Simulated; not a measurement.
# Alloy of MgO and CaO (22 of 32 Mg sites exchanged), 64 atoms

Wanted: the relaxed alloy cell and its gap (PBEsol, HSE06 and r²SCAN).

Program: an electronic-structure code, PAW, plane waves. These are calculated values, not measurements.

## Step 1: The starting cell

64 atoms (32 O, 22 Ca, 10 Mg); a = 9.192 Å, b = 9.192 Å, c = 9.192 Å, α = 90.00°, β = 90.00°, γ = 90.00°. All atoms were shaken off their sites by about 0.02 Å along each axis.

The runs, in order: (2) PBEsol cell relaxation at the single k point (½, ½, ½), on 7 threads of Arm Neoverse-V2; (3) HSE06 single point at the Γ point alone, on 7 threads of Arm Neoverse-V2; (4) r²SCAN single point at the Γ point alone, on 7 threads of Arm Neoverse-V2.

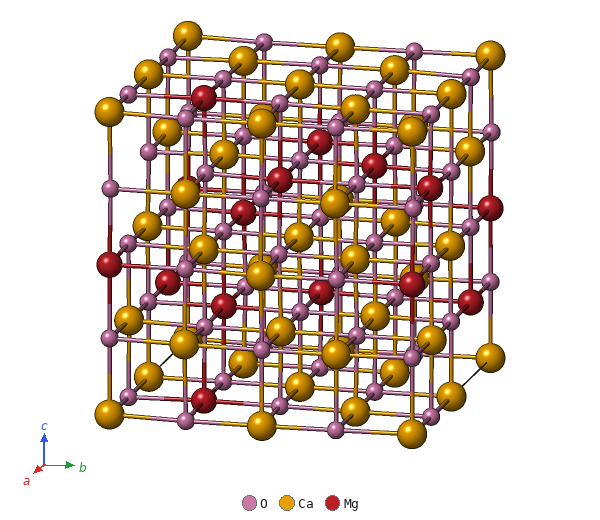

Start, viewed slightly off an axis; oxygen pink, calcium amber, magnesium red. Atoms on faces are repeated.

## Step 2: PBEsol relaxation of the cell and the positions

in.yaml

```yaml
crystal:
  lattice:
    - [9.192218, 0.000000, 0.000000]
    - [0.000000, 9.192218, 0.000000]
    - [0.000000, 0.000000, 9.192218]
  atoms:
    - { symbol: O, position: [0.249049, 0.999953, 0.994349] }
    - { symbol: O, position: [0.247972, 0.999052, 0.498612] }
    - { symbol: O, position: [0.250700, 0.501968, 0.001800] }
    - { symbol: O, position: [0.246031, 0.502961, 0.498012] }
    - { symbol: O, position: [0.749549, 0.998669, 0.997640] }
    - { symbol: O, position: [0.751479, 0.998221, 0.505086] }
    - { symbol: O, position: [0.750953, 0.499411, 0.000895] }
    - { symbol: O, position: [0.750145, 0.496130, 0.502160] }
    - { symbol: O, position: [0.998170, 0.252269, 0.997527] }
    - { symbol: O, position: [0.998292, 0.250868, 0.500071] }
    - { symbol: O, position: [0.999190, 0.748717, 0.999920] }
    - { symbol: O, position: [0.998875, 0.751358, 0.498141] }
    - { symbol: O, position: [0.499753, 0.247133, 0.002064] }
    - { symbol: O, position: [0.503272, 0.248914, 0.499441] }
    - { symbol: O, position: [0.500309, 0.747558, 0.001119] }
    - { symbol: O, position: [0.502175, 0.747876, 0.494292] }
    - { symbol: O, position: [0.997725, 0.000256, 0.254398] }
    - { symbol: O, position: [0.000247, 0.004170, 0.750005] }
    - { symbol: O, position: [0.997202, 0.503259, 0.248282] }
    - { symbol: O, position: [0.001936, 0.502146, 0.751006] }
    - { symbol: O, position: [0.495642, 0.998591, 0.248560] }
    - { symbol: O, position: [0.501876, 0.001589, 0.745483] }
    - { symbol: O, position: [0.498561, 0.501453, 0.248364] }
    - { symbol: O, position: [0.499232, 0.500894, 0.749883] }
    - { symbol: O, position: [0.249992, 0.256289, 0.253441] }
    - { symbol: O, position: [0.248836, 0.248720, 0.750106] }
    - { symbol: O, position: [0.250553, 0.751232, 0.250133] }
    - { symbol: O, position: [0.249792, 0.748229, 0.751148] }
    - { symbol: O, position: [0.749404, 0.250323, 0.245788] }
    - { symbol: O, position: [0.748612, 0.252565, 0.754056] }
    - { symbol: O, position: [0.752179, 0.754504, 0.250263] }
    - { symbol: O, position: [0.754202, 0.755053, 0.751475] }
    - { symbol: Ca, position: [0.000819, 0.000614, 0.003534] }
    - { symbol: Ca, position: [0.999297, 0.503921, 0.997904] }
    - { symbol: Ca, position: [0.999225, 0.499726, 0.494156] }
    - { symbol: Ca, position: [0.500970, 0.001433, 0.002114] }
    - { symbol: Ca, position: [0.503850, 0.997720, 0.500957] }
    - { symbol: Ca, position: [0.498138, 0.499898, 0.000767] }
    - { symbol: Ca, position: [0.500577, 0.497361, 0.495863] }
    - { symbol: Ca, position: [0.249183, 0.248886, 0.999302] }
    - { symbol: Ca, position: [0.248615, 0.748604, 0.001214] }
    - { symbol: Ca, position: [0.248091, 0.751450, 0.500603] }
    - { symbol: Ca, position: [0.751507, 0.248226, 0.502585] }
    - { symbol: Ca, position: [0.753641, 0.749388, 0.999168] }
    - { symbol: Ca, position: [0.746066, 0.746908, 0.501552] }
    - { symbol: Ca, position: [0.250824, 0.997991, 0.749614] }
    - { symbol: Ca, position: [0.752449, 0.001264, 0.252054] }
    - { symbol: Ca, position: [0.750926, 0.503105, 0.247540] }
    - { symbol: Ca, position: [0.001135, 0.248118, 0.251480] }
    - { symbol: Ca, position: [0.002586, 0.252687, 0.749569] }
    - { symbol: Ca, position: [0.999057, 0.749776, 0.249475] }
    - { symbol: Ca, position: [0.001541, 0.746459, 0.749481] }
    - { symbol: Ca, position: [0.497601, 0.249719, 0.752596] }
    - { symbol: Ca, position: [0.501727, 0.749861, 0.251824] }
    - { symbol: Mg, position: [0.002628, 0.001159, 0.499031] }
    - { symbol: Mg, position: [0.246358, 0.248592, 0.496218] }
    - { symbol: Mg, position: [0.752091, 0.248466, 0.002777] }
    - { symbol: Mg, position: [0.248296, 0.999506, 0.249941] }
    - { symbol: Mg, position: [0.248160, 0.506139, 0.251104] }
    - { symbol: Mg, position: [0.251040, 0.501777, 0.747435] }
    - { symbol: Mg, position: [0.749828, 0.995300, 0.753397] }
    - { symbol: Mg, position: [0.749922, 0.499859, 0.748094] }
    - { symbol: Mg, position: [0.495912, 0.248546, 0.250178] }
    - { symbol: Mg, position: [0.499506, 0.746812, 0.747604] }
kpoints:
  mp_grid: { grid: [1, 1, 1], shift: [0.5, 0.5, 0.5] }
hamiltonian:
  xc: pbesol
scf:
  occupations: { method: fermi_dirac, width: 0.01 }
relax:
  f_tol: 0.03
  max_steps: 80
  escape_saddle: false
  adjacent_minimum: "off"
  cell: { fix: [shape] }
output:
  forces: true
  eigenvalues: true
  populations: true
```

From the report of the run (the log itself wasn't saved):

```
                           item             value
                    plane waves             15419
                       k points                 1
                          bands               320
                      electrons               512
SCF iterations of the last step                 6
               free energy (eV)       -76633.5933
        E at zero smearing (eV)       -76633.5933
              Fermi energy (eV)            10.214
           largest force (eV/Å)  0.031 on atom 56
                 pressure (GPa)              0.04
```

Wall time 22 s (7 threads of Arm Neoverse-V2, shared host); peak memory 1.6 GiB.

The walk (solves on a freshly chosen basis count as rows, and their energies jump a little):

```
accepted step  energy change (eV)  largest force component (eV/Å)  SCF cycles  pressure (GPa)
            1               0.000                           1.321           9            2.57
            2              -1.747                           0.698           7           -0.89
            3              -2.207                           0.157           7            0.05
            4              -2.218                           0.025           7           -0.01
            5              -2.239                           0.025           6            0.04
```

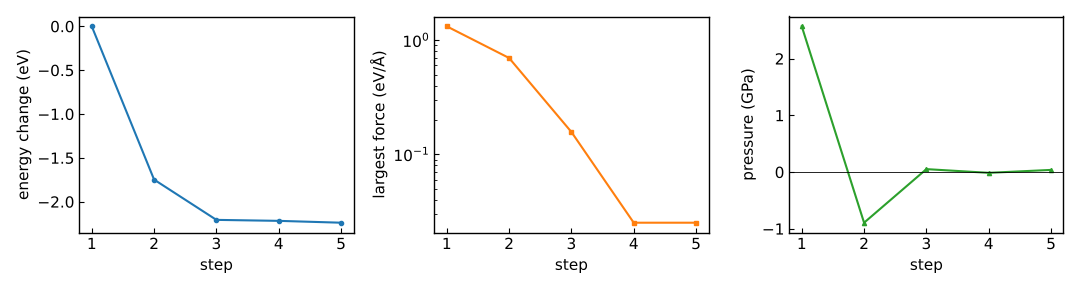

Energy, largest force component and pressure along the relaxation.

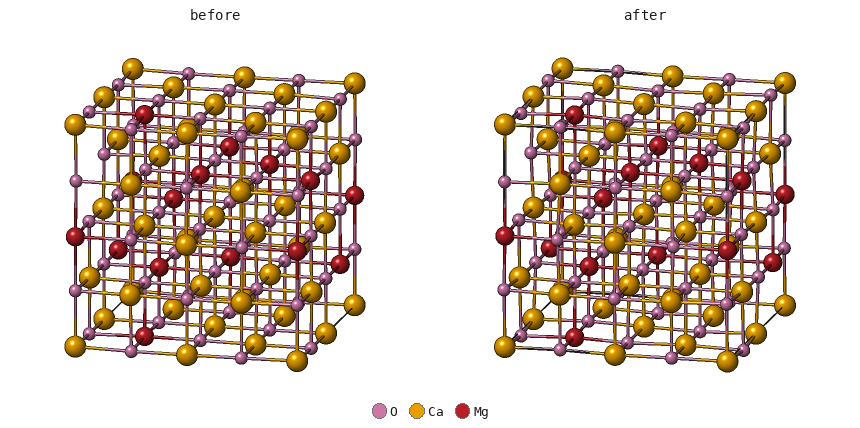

Before and after, at one scale.

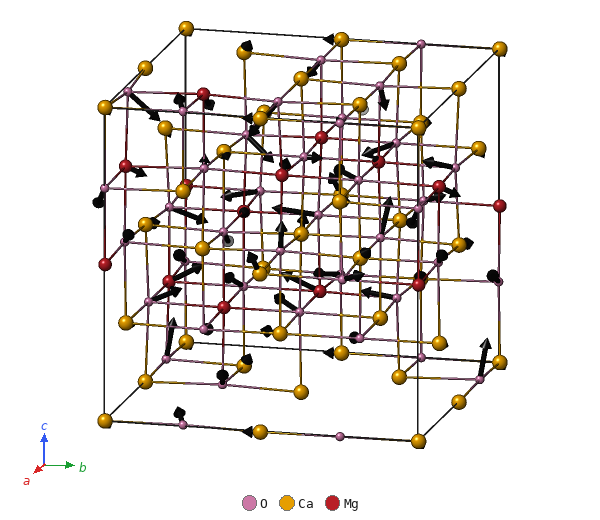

The relaxed cell; black arrows show the larger shifts of the atoms, drawn 9 times longer.

|  | before | after | change |
| --- | --- | --- | --- |
| a (Å) | 9.192 | 9.221 | +0.31 % |
| b (Å) | 9.192 | 9.221 | +0.31 % |
| c (Å) | 9.192 | 9.221 | +0.31 % |
| volume (Å³/atom) | 12.136 | 12.250 | +0.93 % |

Bonds in the relaxed cell, counted within a distance cut:

| pair | count | mean (Å) | spread (Å) | least | most |
| --- | --- | --- | --- | --- | --- |
| Ca–O | 132 | 2.337 | 0.049 | 2.245 | 2.449 |
| Mg–O | 59 | 2.236 | 0.053 | 2.161 | 2.424 |

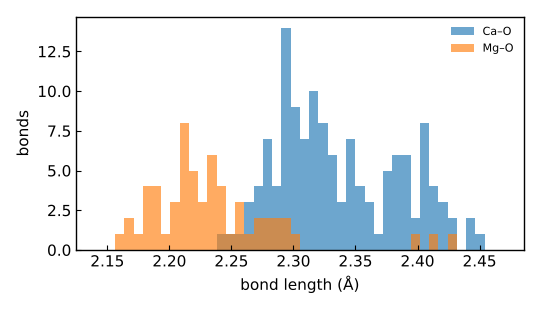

Spread of the bond lengths.

At the single k point (½, ½, ½) the filled levels end at 7.375 eV and the empty ones begin at 13.048 eV, a spacing of 5.67 eV.

## Step 3: HSE06 on the final geometry

in.yaml

```yaml
crystal:
  lattice:
    - [9.220759, 0.000000, 0.000000]
    - [0.000000, 9.220759, 0.000000]
    - [0.000000, 0.000000, 9.220759]
  atoms:
    - { symbol: O, position: [0.248423, 0.003084, 0.008263] }
    - { symbol: O, position: [0.240823, 0.011292, 0.491586] }
    - { symbol: O, position: [0.250036, 0.497312, 0.994442] }
    - { symbol: O, position: [0.249453, 0.488353, 0.499751] }
    - { symbol: O, position: [0.750636, 0.010903, 0.987782] }
    - { symbol: O, position: [0.759438, 0.002929, 0.510435] }
    - { symbol: O, position: [0.749502, 0.489547, 0.987083] }
    - { symbol: O, position: [0.751136, 0.497537, 0.512336] }
    - { symbol: O, position: [0.991544, 0.249249, 0.001391] }
    - { symbol: O, position: [0.008703, 0.240377, 0.499214] }
    - { symbol: O, position: [0.998419, 0.751665, 0.998687] }
    - { symbol: O, position: [0.001564, 0.760510, 0.500767] }
    - { symbol: O, position: [0.507911, 0.249912, 0.008429] }
    - { symbol: O, position: [0.492204, 0.248801, 0.491570] }
    - { symbol: O, position: [0.500475, 0.750331, 0.991858] }
    - { symbol: O, position: [0.499166, 0.751219, 0.507419] }
    - { symbol: O, position: [0.011091, 0.001711, 0.259974] }
    - { symbol: O, position: [0.991778, 0.999694, 0.740168] }
    - { symbol: O, position: [0.012023, 0.498187, 0.251269] }
    - { symbol: O, position: [0.004978, 0.501422, 0.748637] }
    - { symbol: O, position: [0.487532, 0.008818, 0.251232] }
    - { symbol: O, position: [0.509034, 0.992522, 0.748479] }
    - { symbol: O, position: [0.487663, 0.490519, 0.250119] }
    - { symbol: O, position: [0.499961, 0.508316, 0.749413] }
    - { symbol: O, position: [0.260079, 0.252656, 0.259190] }
    - { symbol: O, position: [0.252830, 0.259967, 0.741417] }
    - { symbol: O, position: [0.252101, 0.739461, 0.251628] }
    - { symbol: O, position: [0.260769, 0.739672, 0.748350] }
    - { symbol: O, position: [0.739303, 0.250219, 0.242661] }
    - { symbol: O, position: [0.747412, 0.253202, 0.758350] }
    - { symbol: O, position: [0.747096, 0.750197, 0.248475] }
    - { symbol: O, position: [0.738896, 0.743654, 0.750543] }
    - { symbol: Ca, position: [0.998246, 0.002375, 0.999620] }
    - { symbol: Ca, position: [0.000515, 0.498301, 0.997239] }
    - { symbol: Ca, position: [0.003782, 0.497581, 0.502377] }
    - { symbol: Ca, position: [0.501059, 0.002218, 0.999569] }
    - { symbol: Ca, position: [0.497868, 0.002002, 0.500010] }
    - { symbol: Ca, position: [0.498728, 0.498302, 0.997834] }
    - { symbol: Ca, position: [0.496492, 0.498011, 0.501775] }
    - { symbol: Ca, position: [0.252098, 0.252457, 0.003871] }
    - { symbol: Ca, position: [0.251417, 0.747214, 0.999767] }
    - { symbol: Ca, position: [0.250315, 0.749314, 0.499894] }
    - { symbol: Ca, position: [0.750327, 0.248860, 0.503119] }
    - { symbol: Ca, position: [0.747498, 0.750163, 0.993939] }
    - { symbol: Ca, position: [0.749893, 0.752085, 0.505498] }
    - { symbol: Ca, position: [0.250128, 0.000397, 0.745495] }
    - { symbol: Ca, position: [0.749313, 0.004284, 0.249759] }
    - { symbol: Ca, position: [0.746866, 0.495727, 0.246776] }
    - { symbol: Ca, position: [0.004347, 0.248977, 0.252080] }
    - { symbol: Ca, position: [0.998705, 0.251036, 0.748521] }
    - { symbol: Ca, position: [0.004684, 0.751639, 0.251793] }
    - { symbol: Ca, position: [0.997456, 0.749935, 0.747906] }
    - { symbol: Ca, position: [0.501109, 0.252772, 0.749904] }
    - { symbol: Ca, position: [0.495343, 0.749724, 0.249794] }
    - { symbol: Mg, position: [0.003303, 0.003710, 0.500053] }
    - { symbol: Mg, position: [0.250696, 0.250892, 0.495965] }
    - { symbol: Mg, position: [0.746729, 0.250821, 0.995131] }
    - { symbol: Mg, position: [0.250388, 0.012710, 0.256577] }
    - { symbol: Mg, position: [0.252710, 0.494398, 0.257343] }
    - { symbol: Mg, position: [0.252254, 0.499503, 0.748006] }
    - { symbol: Mg, position: [0.749473, 0.003377, 0.749652] }
    - { symbol: Mg, position: [0.743327, 0.500586, 0.751897] }
    - { symbol: Mg, position: [0.494329, 0.250837, 0.251126] }
    - { symbol: Mg, position: [0.502092, 0.746155, 0.749444] }
kpoints:
  mp_grid: { grid: [1, 1, 1] }
hamiltonian:
  xc: hse06
scf:
  occupations: { method: fermi_dirac, width: 0.01 }
output:
  forces: true
  eigenvalues: true
  populations: true
  eigenstates: { kpoints: [[0, 0, 0]], e_range: [-6.0, 6.0], localisation: true }
```

Only the run's report was kept, not its log:

```csv
item,value
plane waves,15419
k points,1
bands,320
electrons,512
SCF iterations,16
outer exchange loops,2
free energy (eV),-77478.5197
E at zero smearing (eV),-77478.5197
Fermi energy (eV),9.837
largest force (eV/Å),0.147 on atom 12
```

Wall time 3 min (7 threads of Arm Neoverse-V2, shared host); peak memory 4.5 GiB.

Top filled level 6.909 eV, lowest empty level 12.761 eV: 5.85 eV apart at the Γ point alone.

The states next to the gap (eigenstates.tsv), from the top filled level:

| level (eV) | spin | filling | atoms sharing it | main element | its share | largest atom |
| --- | --- | --- | --- | --- | --- | --- |
| -0.28 | both | 2.00 | 22.4 | O | 0.92 | – |
| -0.02 | both | 2.00 | 31.7 | O | 0.95 | – |
| 0.00 | both | 2.00 | 30.8 | O | 0.95 | – |
| 0.00 | both | 2.00 | 33.4 | O | 0.95 | – |
| 5.85 | both | 0.00 | 42.4 | Ca | 0.64 | – |
| 5.87 | both | 0.00 | 42.3 | Ca | 0.64 | – |
| 5.88 | both | 0.00 | 42.7 | Ca | 0.64 | – |
| 5.92 | both | 0.00 | 56.3 | O | 0.46 | – |

On these atoms HSE06 leaves forces up to 0.15 eV/Å (on O12), as they were relaxed at another level of theory (and may have been on other k points).

## Step 4: r²SCAN single point

in.yaml: that of step 3 with these lines changed.

```diff
@@ -73,3 +73,3 @@
 hamiltonian:
-  xc: hse06
+  xc: r2scan
 scf:
```

Only the run's report was kept, not its log:

| item | value |
| --- | --- |
| plane waves | 19933 |
| k points | 1 |
| bands | 320 |
| electrons | 512 |
| SCF iterations | 9 |
| free energy (eV) | -77645.5645 |
| E at zero smearing (eV) | -77645.5645 |
| Fermi energy (eV) | 10.040 |
| largest force (eV/Å) | 0.154 on atom 12 |

Wall time 18 s (7 threads of Arm Neoverse-V2, shared host); peak memory 2.9 GiB.

Top filled level 7.695 eV, lowest empty level 12.380 eV: 4.68 eV apart at the Γ point alone.

The states next to the gap (eigenstates.tsv), from the top filled level:

```
level (eV)  spin  filling  atoms sharing it  main element  its share  largest atom
     -0.25  both     2.00              22.2             O       0.92             –
     -0.24  both     2.00              20.2             O       0.92    O16 (0.10)
     -0.02  both     2.00              30.1             O       0.95             –
      0.00  both     2.00              28.7             O       0.95             –
      0.00  both     2.00              32.4             O       0.95             –
      4.68  both     0.00              40.2            Ca       0.67             –
      4.70  both     0.00              40.2            Ca       0.67             –
      4.71  both     0.00              40.7            Ca       0.66             –
```

The largest force by r²SCAN is 0.15 eV/Å, on O12: the geometry is not this level's minimum.

## Step 5: What came out

```
             level                   time   k points  top filled to lowest empty (eV)
PBEsol, relaxation   22 s (7 CPU threads)  (½, ½, ½)                             5.67
             HSE06  3 min (7 CPU threads)          Γ                             5.85
            r²SCAN   18 s (7 CPU threads)          Γ                             4.68
```

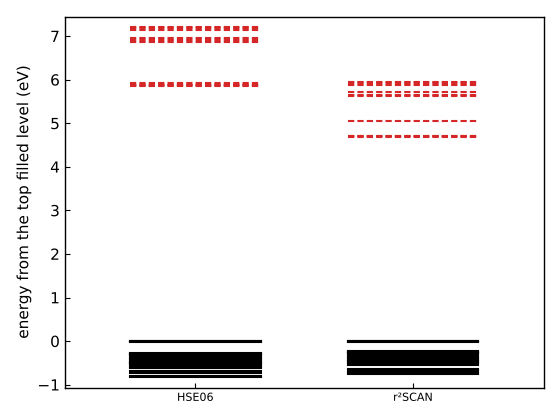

Levels near the gap by HSE06, r²SCAN: filled black, empty red and dashed.

| quantity | value |
| --- | --- |
| relaxation | 5 recorded steps, 2.24 eV gained |
| largest shift | 0.18 Å (O32) |
| relaxed cell | a = 9.221 Å, b = 9.221 Å, c = 9.221 Å, α = 90.00°, β = 90.00°, γ = 90.00° |
| mean bonds | Ca–O 2.337, Mg–O 2.236 Å |

**What this shows.** Relaxation gains 2.24 eV, with shifts up to 0.18 Å (O32), while the volume changes by +0.9 %. The mean lengths of the listed bonds run from Mg–O 2.24 Å to Ca–O 2.34 Å. At the same k points, r²SCAN gives a spacing 1.17 eV smaller than the 5.85 eV of HSE06. Rows on different k points differ by sampling as well as by level. The price of HSE06 is about 9.6 times the time of r²SCAN here. With one k point the spacing samples only the states that fold onto it, so it can exceed the gap over the zone.
